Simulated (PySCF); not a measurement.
# C6H8O2: what the fields show

```xyz
16

O     1.9339    0.0620   -1.6872
C     1.9244    0.2676   -0.5084
C     0.9058   -0.2846    0.4599
C    -0.1017   -1.2245   -0.1969
C    -1.2138   -0.2944   -0.6868
C    -1.3130    0.7708    0.4015
C     0.0833    0.9128    0.9504
O     0.5039    1.7945    1.6445
H     2.6714    0.9185   -0.0190
H     1.4504   -0.7144    1.3039
H     0.3522   -1.7776   -1.0179
H    -0.4883   -1.9328    0.5368
H    -2.1536   -0.8207   -0.8423
H    -0.9154    0.1651   -1.6295
H    -1.9512    0.4365    1.2241
H    -1.6959    1.7302    0.0554
```

Geometry: GFN2-xTB.

All numbers below come from PySCF, KT2/pcSseg-1, SCF density, in a methanol solvent model, non-relativistic.

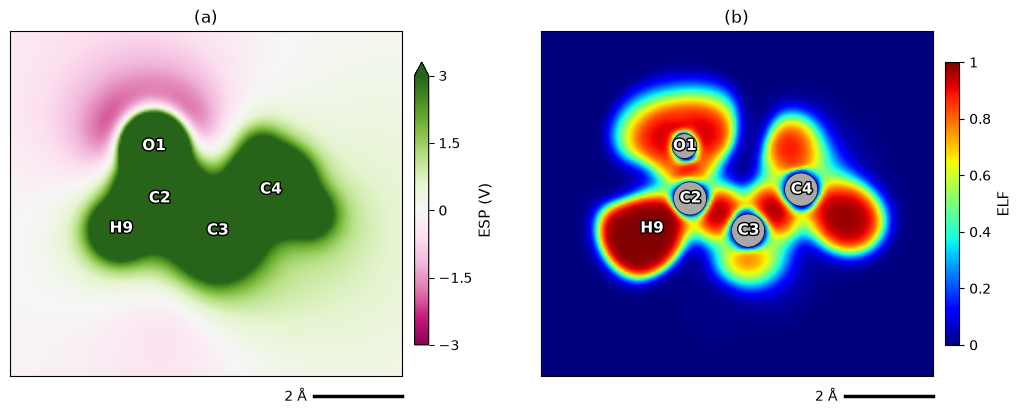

Figure 1. (a) electrostatic potential; (b) ELF on the plane of atoms O1, C2 and H9. Grey discs cover the atomic cores in the ELF map.

### What do the fields say about this system?

- Atoms in the plane: O, C and H.
- C–O (1.20 Å): the ELF peaks at about 0.85 between the atoms; a short, multiple covalent bond.
- C–C (1.51 Å): the ELF peaks at about 0.95 between the atoms (a shared electron pair).
- C–H (1.10 Å): the ELF climbs to about 1 towards the hydrogen, as it does in any bond to H: an ordinary covalent bond to hydrogen.
- The ELF also peaks beside O1, away from the bonds: lone-pair regions.
- In this plane, outside the dense part of the molecule, the potential is most negative (−2.0 V) near O1.

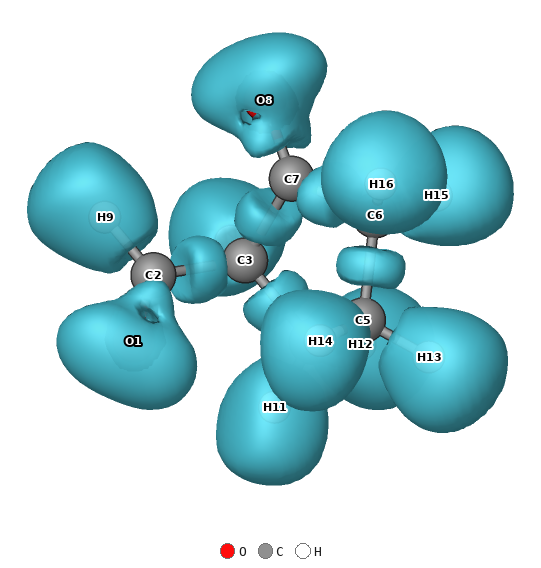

Figure 2. Isosurface of the ELF at 0.75 (cyan), seen at a tilt. Only the valence region is drawn (cores and ρ < 0.01 e/Å³ removed).

### Describe the localisation domains.

The ELF exceeds this value in six regions between bonded C–C atoms (shared pairs), eight regions around hydrogen nuclei and two regions on O in which the atom's valence shell and bonds are merged.

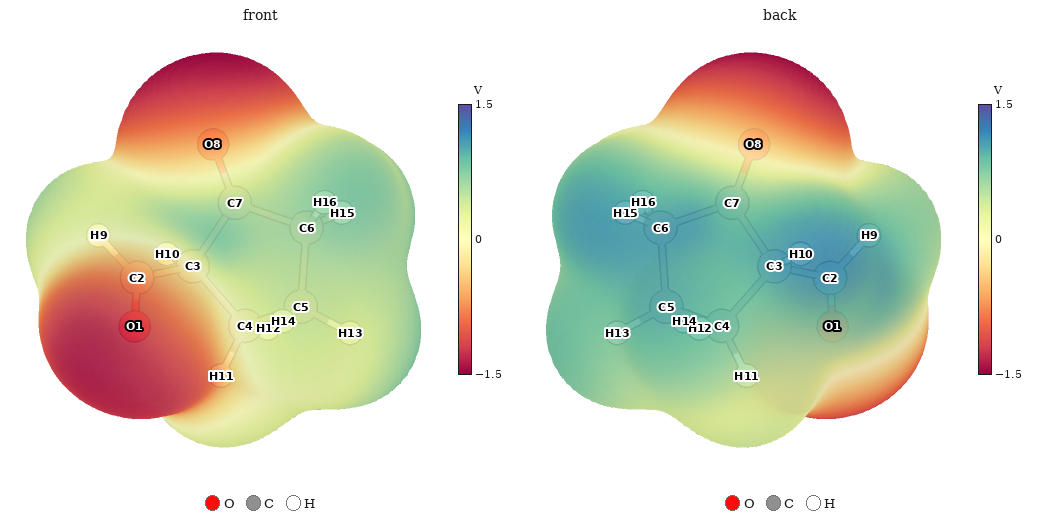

Figure 3. The electrostatic potential painted on the density surface at 0.001 e/bohr³, seen from the front and from behind; red is negative and blue positive.

### Describe the electrostatic potential map.

The most negative region (about −1.5 V) lies over O1 and O8, the most positive (about +1.1 V) over H10 and H15.

### What dipole moment does the calculation give?

Its dipole moment is 3.11 D.

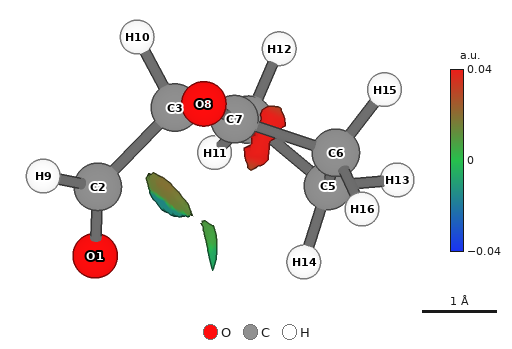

Figure 4. Non-covalent interaction (NCI) plot: the surface where the reduced density gradient is 0.5, for densities under 0.05 a.u., coloured by sign(λ₂)ρ; seen from one side.

### What holds or crowds the atoms apart from the covalent bonds?

- Between C4 and H11 on one side and O1 and C2 on the other: a weak contact, attractive (blue-green) on one side and crowded (olive to red) on the other
- Between H14 and C5 on one side and O1 and C2 on the other: a weak contact (green)
- Inside the ring or cage of C3, C4, C5, C6 and C7: steric crowding (red)

The KT2/pcSseg-1 NMR shielding run behind this (16 atoms in its input) took 20 s on one thread of Intel Xeon 6975P-C, with a peak memory of 0.72 GiB. The host was shared with other jobs, which can slow a run.
